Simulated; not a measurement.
Run report: Pb32BeS32, single-point calculation (part 1 of 2)

The run: single-point calculation of Pb32BeS32 (defect cell, 65 atoms in the cell). Method and program: DFT, HSE06, PAW, plane waves (unnamed code).

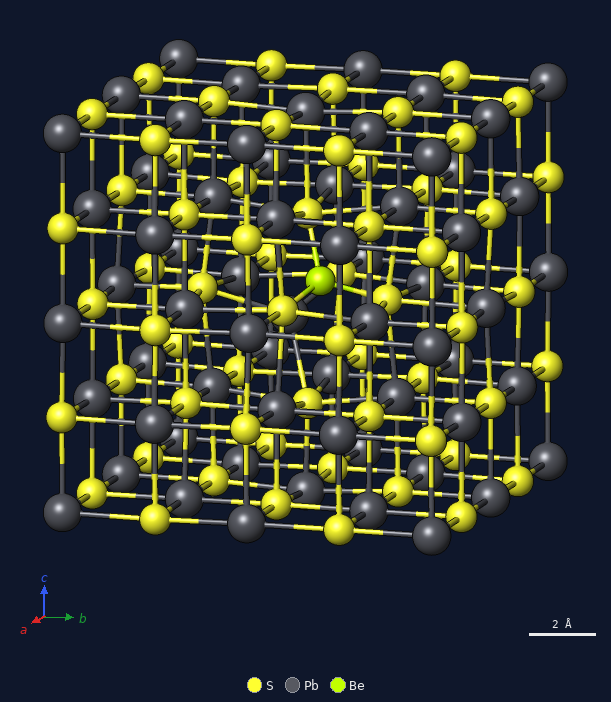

Figure 1. The structure as given in the input (ball-and-stick view of the cell of the calculation, seen slightly off an axis). An atom can appear more than once, as a periodic image.

**Input**
```yaml
crystal:
  lattice:
    - [11.800000, 0.000000, 0.000000]
    - [0.000000, 11.800000, 0.000000]
    - [0.000000, 0.000000, 11.800000]
  atoms:
    - { symbol: S, position: [0.248476, 0.995821, 0.995196] }
    - { symbol: S, position: [0.250263, 0.000109, 0.495036] }
    - { symbol: S, position: [0.250395, 0.495635, 0.999388] }
    - { symbol: S, position: [0.221616, 0.508808, 0.507995] }
    - { symbol: S, position: [0.748113, 0.000206, 0.999582] }
    - { symbol: S, position: [0.750203, 0.002787, 0.499658] }
    - { symbol: S, position: [0.750312, 0.500285, 0.002143] }
    - { symbol: S, position: [0.722485, 0.508450, 0.507748] }
    - { symbol: S, position: [0.995315, 0.248986, 0.995203] }
    - { symbol: S, position: [0.999587, 0.250751, 0.495033] }
    - { symbol: S, position: [0.999684, 0.748628, 0.999565] }
    - { symbol: S, position: [0.002241, 0.750685, 0.499637] }
    - { symbol: S, position: [0.495126, 0.250913, 0.999407] }
    - { symbol: S, position: [0.508272, 0.222250, 0.508003] }
    - { symbol: S, position: [0.499752, 0.750836, 0.002115] }
    - { symbol: S, position: [0.507861, 0.722997, 0.507707] }
    - { symbol: S, position: [0.995309, 0.995812, 0.248352] }
    - { symbol: S, position: [0.999646, 0.000153, 0.747985] }
    - { symbol: S, position: [0.999438, 0.495641, 0.250188] }
    - { symbol: S, position: [0.002218, 0.500216, 0.750118] }
    - { symbol: S, position: [0.495135, 0.999965, 0.250176] }
    - { symbol: S, position: [0.499712, 0.002825, 0.750096] }
    - { symbol: S, position: [0.508037, 0.508554, 0.221780] }
    - { symbol: S, position: [0.507923, 0.508531, 0.722107] }
    - { symbol: S, position: [0.236862, 0.237361, 0.236677] }
    - { symbol: S, position: [0.251764, 0.252279, 0.738643] }
    - { symbol: S, position: [0.251801, 0.739366, 0.251699] }
    - { symbol: S, position: [0.250834, 0.751904, 0.751310] }
    - { symbol: S, position: [0.738861, 0.252325, 0.251751] }
    - { symbol: S, position: [0.751384, 0.251374, 0.751366] }
    - { symbol: S, position: [0.751426, 0.751956, 0.250702] }
    - { symbol: S, position: [0.751253, 0.751812, 0.751115] }
    - { symbol: Pb, position: [0.998079, 0.998575, 0.998002] }
    - { symbol: Pb, position: [0.000119, 0.000604, 0.497599] }
    - { symbol: Pb, position: [0.000089, 0.498210, 0.000008] }
    - { symbol: Pb, position: [0.988408, 0.500719, 0.500071] }
    - { symbol: Pb, position: [0.497716, 0.000603, 0.000044] }
    - { symbol: Pb, position: [0.500224, 0.988985, 0.500098] }
    - { symbol: Pb, position: [0.500125, 0.500648, 0.988550] }
    - { symbol: Pb, position: [0.245272, 0.245778, 0.992187] }
    - { symbol: Pb, position: [0.242987, 0.243504, 0.488325] }
    - { symbol: Pb, position: [0.249008, 0.746613, 0.000156] }
    - { symbol: Pb, position: [0.249848, 0.746801, 0.499873] }
    - { symbol: Pb, position: [0.746102, 0.249475, 0.000128] }
    - { symbol: Pb, position: [0.746269, 0.250290, 0.499830] }
    - { symbol: Pb, position: [0.749711, 0.750213, 0.000155] }
    - { symbol: Pb, position: [0.754368, 0.754816, 0.499005] }
    - { symbol: Pb, position: [0.245324, 0.992816, 0.245114] }
    - { symbol: Pb, position: [0.248974, 0.000778, 0.746045] }
    - { symbol: Pb, position: [0.243079, 0.489172, 0.243028] }
    - { symbol: Pb, position: [0.249797, 0.500430, 0.746110] }
    - { symbol: Pb, position: [0.746143, 0.000735, 0.248847] }
    - { symbol: Pb, position: [0.749760, 0.000767, 0.749652] }
    - { symbol: Pb, position: [0.746201, 0.500436, 0.249632] }
    - { symbol: Pb, position: [0.754235, 0.499669, 0.754109] }
    - { symbol: Pb, position: [0.992299, 0.245793, 0.245115] }
    - { symbol: Pb, position: [0.000248, 0.249481, 0.746013] }
    - { symbol: Pb, position: [0.000269, 0.746637, 0.248860] }
    - { symbol: Pb, position: [0.000267, 0.750238, 0.749668] }
    - { symbol: Pb, position: [0.488666, 0.243639, 0.243082] }
    - { symbol: Pb, position: [0.499924, 0.250327, 0.746135] }
    - { symbol: Pb, position: [0.499982, 0.746682, 0.249721] }
    - { symbol: Pb, position: [0.499201, 0.754759, 0.754118] }
    - { symbol: Pb, position: [0.435796, 0.436385, 0.436024] }
    - { symbol: Be, position: [0.557451, 0.557929, 0.557158] }
  symmetry: { detect: false }
kpoints:
  mp_grid: { grid: [1, 1, 1], shift: [0.25, 0.25, 0.25] }
hamiltonian:
  xc: hse06
scf:
  occupations: { method: fermi_dirac, width: 0.01 }
output:
  forces: true
  eigenvalues: true
  populations: true
  eigenstates: { kpoints: [[0.25, 0.25, 0.25]], e_range: [-6.0, 6.0], localisation: true }
  write_density: true
  write_potential: true
  elf: true
  volumetric_format: npy
```

Launch command:
```bash
dft run in.yaml --threads 4 --pin off --max-ram 42750MiB --runs-dir r --events-out ev --progress --plain --backend cuda --devices 0, --max-vram 37GiB
```

**Output**
```
Pseudopotentials: kind: paw
Functional definition: HSE06
  parameter a = 0.25
  parameter omega = 0.11/bohr
  exchange = pbe_x - a*pbe_x_sr(omega) + a*exact_x_sr(omega)
  correlation = pbe_c
Crystal: 65 atoms, lattice volume = 1643.032 Å³
Basis set: ecut = 420 eV, 31967 PW (Γ), exchange–correlation on 160×160×160 points (8 copies of the dense FFT grid, shifted against one another)
Bands: 386, of which v1, the nominal top of the filled ones, is band 321 counted from 1 (320 counted from 0)
Symmetry: 1 space group operations
k-points: 1
Non-local potential: S, projectors of the file, l = 0: 2, l = 1: 2, l = 2: 2
Non-local potential: Pb, projectors of the file, l = 0: 2, l = 1: 2, l = 2: 2, l = 3: 2
Non-local potential: Be, projectors of the file, l = 0: 2, l = 1: 2, l = 2: 1
PAW form: soft (Blöchl's): semilocal exchange-correlation on the pseudo side does not see the compensation charge
PAW frozen core: S, regenerated for the run's functional, and the local potential with it (the file was generated under x = pbe(κ = 0.804, μ = 0.2195149727645171), c = pbe(β = 0.06672455060314922))
PAW frozen core: Pb, regenerated for the run's functional, and the local potential with it (the file was generated under x = pbe(κ = 0.804, μ = 0.2195149727645171), c = pbe(β = 0.06672455060314922))
PAW frozen core: Be, regenerated for the run's functional, and the local potential with it (the file was generated under x = pbe(κ = 0.804, μ = 0.2195149727645171), c = pbe(β = 0.06672455060314922))
PAW one-centre angular grid: S, 110 points (default); XC on 64 Gauss nodes
PAW one-centre angular grid: Pb, 590 points (default); XC on 64 Gauss nodes
PAW one-centre angular grid: Be, 110 points (default); XC on 64 Gauss nodes
Initial density: superposition of atomic densities (neutral atoms: chi_scale 0, normalization atom), corrected by the library's trained network
Initial wavefunctions: pseudopotential atomic-orbital guess
Functional: x = pbe(κ = 0.804, μ = 0.2195149727645171), c = pbe(β = 0.06672455060314922), warm-up for x = pbe(κ = 0.804, μ = 0.2195149727645171) + 0.25 (exact − pbe) at short range (hse, ω = 0.20786987370883472 Å⁻¹), c = pbe(β = 0.06672455060314922); HSE06 as pw.x's `hse` composes it (authors' and Libxc's form: `xc: wpbeh`)
SCF iter   1: F=—  HF=-409997.059226 eV  |F-HF|=—  |Δ(HF+E_count)|=         —  Δρ=2.34e-3  dr2=2.91e-1  ethr=1.77e-3  ⟨swp⟩=20.0  Hψ=1812  notcnv=3
preconditioner: auto → none  [insulator: Δε(μ)=0.706 eV  Ē_g=14.037 eV  σ=0.010 eV  W_gap=1.00  n_scr=364 (ndim 8)  ℏωp=23.2 eV  f_vac=0.000  D(μ)=0.00/eV (n_scr^D=0)]
SCF iter   2: F=—  HF=-409997.024862 eV  |F-HF|=—  |Δ(HF+E_count)|=   3.44e-2  Δρ=1.07e-3  dr2=8.01e-2  ethr=4.53e-5  ⟨swp⟩=10.0  Hψ=1191  notcnv=0  defer=20
SCF iter   3: F=—  HF=-409997.012235 eV  |F-HF|=—  |Δ(HF+E_count)|=   1.26e-2  Δρ=5.24e-4  dr2=9.13e-3  ethr=1.25e-5  ⟨swp⟩=20.0  Hψ=1176  notcnv=3  defer=6
SCF iter   4: F=—  HF=-409997.011776 eV  |F-HF|=—  |Δ(HF+E_count)|=   4.59e-4  Δρ=2.23e-4  dr2=1.04e-3  ethr=1.42e-6  ⟨swp⟩=10.0  Hψ=1074  notcnv=0  defer=21
iter 5 solved again at ethr=1.16e-8 eV; its pass at ethr=1.62e-7 eV (dr2=7.43e-5 eV) is discarded
SCF iter   5: F=—  HF=-409997.011945 eV  |F-HF|=—  |Δ(HF+E_count)|=   1.69e-4  Δρ=6.74e-5  dr2=7.83e-5  ethr=1.16e-8  ⟨swp⟩=7.0  Hψ=1869  notcnv=0  defer=6
SCF iter   6: F=-409997.011966 eV  HF=-409997.011975 eV  |F-HF|=8.33e-6  |Δ(HF+E_count)|=   2.99e-5  Δρ=2.07e-5  dr2=1.64e-5  ethr=1.16e-8  ⟨swp⟩=7.0  Hψ=909  notcnv=0  defer=6
SCF 1 stopped early in 6 iterations: F = -409997.011966 eV  dr2 = 1.64e-5
  greatest PAW one-centre occupation: 0.981 electrons in one spin orbital (limit 2), on the Pb atom at site 62 (counted from 0), in its partial waves of l = 2
Initial density: handed on by an earlier stage of this run
Initial wavefunctions: those handed on with the density
Functional: x = pbe(κ = 0.804, μ = 0.2195149727645171) + 0.25 (exact − pbe) at short range (hse, ω = 0.20786987370883472 Å⁻¹), c = pbe(β = 0.06672455060314922); HSE06 as pw.x's `hse` composes it (authors' and Libxc's form: `xc: wpbeh`)
Exchange kernel: α = 0.2500, screened, ω = 0.2079 Å⁻¹, Wigner–Seitz truncation, v(0) = 973.8252 eV·Å³, q-mesh 1×1×1, nearest image of the exchange supercell L = 11.80 Å, pair-density grid 54×54×54, without the augmentation charges, whose exchange is taken in its separable form (sized by the pseudopotential files, 80×80×80 at the most)
Frozen-core exchange: fock
SCF iter   1: F=—  HF=-410130.299743 eV  |F-HF|=—  |Δ(HF+E_count)|=         —  Δρ=5.64e-3  dr2=3.89e-1  ethr=2.55e-8  ⟨swp⟩=19.0  Hψ=2964  notcnv=0
preconditioner: auto → none  [insulator: Δε(μ)=0.985 eV  Ē_g=15.863 eV  σ=0.010 eV  W_gap=1.00  n_scr=364 (ndim 8)  ℏωp=23.2 eV  f_vac=0.000  D(μ)=0.00/eV (n_scr^D=0)]
SCF iter   2: F=—  HF=-410130.177761 eV  |F-HF|=—  |Δ(HF+E_count)|=   1.22e-1  Δρ=1.85e-3  dr2=7.08e-2  ethr=2.55e-8  ⟨swp⟩=7.0  Hψ=1862  notcnv=0
SCF iter   3: F=—  HF=-410130.346746 eV  |F-HF|=—  |Δ(HF+E_count)|=   1.69e-1  Δρ=1.34e-3  dr2=1.44e-1  ethr=2.55e-8  ⟨swp⟩=8.0  Hψ=2098  notcnv=0
SCF iter   4: F=—  HF=-410130.372307 eV  |F-HF|=—  |Δ(HF+E_count)|=   2.56e-2  Δρ=1.33e-3  dr2=2.99e-1  ethr=2.55e-8  ⟨swp⟩=16.0  Hψ=2223  notcnv=0
SCF iter   5: F=—  HF=-410130.326074 eV  |F-HF|=—  |Δ(HF+E_count)|=   4.62e-2  Δρ=5.47e-4  dr2=4.89e-2  ethr=2.55e-8  ⟨swp⟩=8.0  Hψ=1870  notcnv=0
SCF iter   6: F=—  HF=-410130.317587 eV  |F-HF|=—  |Δ(HF+E_count)|=   8.49e-3  Δρ=1.29e-4  dr2=2.98e-3  ethr=2.55e-8  ⟨swp⟩=6.0  Hψ=1723  notcnv=0
SCF iter   7: F=—  HF=-410130.320299 eV  |F-HF|=—  |Δ(HF+E_count)|=   2.71e-3  Δρ=1.08e-4  dr2=4.84e-4  ethr=2.55e-8  ⟨swp⟩=6.0  Hψ=1420  notcnv=0
SCF iter   8: F=-410130.320181 eV  HF=-410130.320189 eV  |F-HF|=8.16e-6  |Δ(HF+E_count)|=   1.10e-4  Δρ=2.20e-5  dr2=5.02e-5  ethr=2.55e-8  ⟨swp⟩=5.0  Hψ=899  notcnv=0
SCF 2 stopped early in 8 iterations: F = -410130.320181 eV  dr2 = 5.02e-5
  Residual-converged pass: ⟨swp⟩=5.0  Hψ=1183  notcnv=0  max |occ|·‖R‖ = 6.1e-6 eV (tolerance 6.7e-6 eV)  dr2=4.90e-5  dr2_onsite=1.26e-6  max |Δocc| = 0.0e0
  greatest PAW one-centre occupation: 0.982 electrons in one spin orbital (limit 2), on the Pb atom at site 54 (counted from 0), in its partial waves of l = 2
hybrid outer 1: dexx = +1.725e-1 eV, tail = 5.23e-4 eV
SCF iter   1: F=—  HF=-410130.314411 eV  |F-HF|=—  |Δ(HF+E_count)|=         —  Δρ=4.71e-5  dr2=9.20e-5  ethr=4.08e-7  ⟨swp⟩=13.0  Hψ=941  notcnv=0
preconditioner: auto → none  [insulator: Δε(μ)=0.968 eV  Ē_g=15.835 eV  σ=0.010 eV  W_gap=1.00  n_scr=364 (ndim 8)  ℏωp=23.2 eV  f_vac=0.000  D(μ)=0.00/eV (n_scr^D=0)]
SCF iter   2: F=—  HF=-410130.314430 eV  |F-HF|=—  |Δ(HF+E_count)|=   1.89e-5  Δρ=1.51e-5  dr2=1.16e-5  ethr=1.25e-8  ⟨swp⟩=5.0  Hψ=1081  notcnv=0
SCF iter   3: F=—  HF=-410130.314438 eV  |F-HF|=—  |Δ(HF+E_count)|=   7.93e-6  Δρ=1.34e-5  dr2=7.27e-6  ethr=1.55e-9  ⟨swp⟩=8.0  Hψ=1073  notcnv=0  defer=11
SCF iter   4: F=—  HF=-410130.314436 eV  |F-HF|=—  |Δ(HF+E_count)|=   1.21e-6  Δρ=4.39e-6  dr2=3.73e-7  ethr=1.05e-9  ⟨swp⟩=7.0  Hψ=827  notcnv=0  defer=3
SCF iter   5: F=—  HF=-410130.314437 eV  |F-HF|=—  |Δ(HF+E_count)|=   7.20e-7  Δρ=3.14e-6  dr2=7.58e-7  ethr=4.66e-11  ⟨swp⟩=7.0  Hψ=1375  notcnv=0  defer=14
SCF iter   6: F=—  HF=-410130.314437 eV  |F-HF|=—  |Δ(HF+E_count)|=   1.47e-7  Δρ=1.20e-6  dr2=1.17e-7  ethr=4.66e-11  ⟨swp⟩=7.0  Hψ=831  notcnv=0  defer=3
SCF iter   7: F=-410130.314437 eV  HF=-410130.314437 eV  |F-HF|=8.32e-9  |Δ(HF+E_count)|=   4.13e-9  Δρ=3.84e-7  dr2=1.09e-8  ethr=1.69e-11  ⟨swp⟩=6.0  Hψ=879  notcnv=0
SCF 3 converged in 7 iterations: F = -410130.314437 eV  dr2 = 1.09e-8
  Residual-converged pass: ⟨swp⟩=4.0  Hψ=1003  notcnv=0  max |occ|·‖R‖ = 2.4e-6 eV (tolerance 2.5e-6 eV)  dr2=1.24e-8  dr2_onsite=1.77e-10  max |Δocc| = 0.0e0
hybrid outer 2: dexx = +9.054e-6 eV, tail = 1.43e-7 eV, Δε = 5.20e-3 eV (about 1.26e-4 eV left of the loop's levels), ΔF = 1.39e-2 eV/Å (tail 1.96e-3)
SCF iter   1: F=—  HF=-410130.314436 eV  |F-HF|=—  |Δ(HF+E_count)|=         —  Δρ=7.26e-7  dr2=2.16e-8  ethr=1.12e-10  ⟨swp⟩=20.0  Hψ=1216  notcnv=1
preconditioner: auto → none  [insulator: Δε(μ)=0.965 eV  Ē_g=15.835 eV  σ=0.010 eV  W_gap=1.00  n_scr=364 (ndim 8)  ℏωp=23.2 eV  f_vac=0.000  D(μ)=0.00/eV (n_scr^D=0)]
SCF iter   2: F=-410130.314436 eV  HF=-410130.314436 eV  |F-HF|=6.64e-9  |Δ(HF+E_count)|=   6.69e-9  Δρ=2.89e-7  dr2=7.64e-9  ethr=3.20e-12  ⟨swp⟩=5.0  Hψ=983  notcnv=0
SCF 4 converged in 2 iterations: F = -410130.314436 eV  dr2 = 7.64e-9
  Residual-converged pass: ⟨swp⟩=4.0  Hψ=810  notcnv=0  max |occ|·‖R‖ = 1.9e-6 eV (tolerance 2.1e-6 eV)  dr2=8.32e-9  dr2_onsite=1.01e-10  max |Δocc| = 0.0e0
```

Time and hardware: the HSE06 single point behind this (65 atoms in its input) took 62 s on one NVIDIA H100 GPU, with 4 threads of AMD EPYC 7R13. The host was shared, so the time is rough. The unnamed code was a development build.
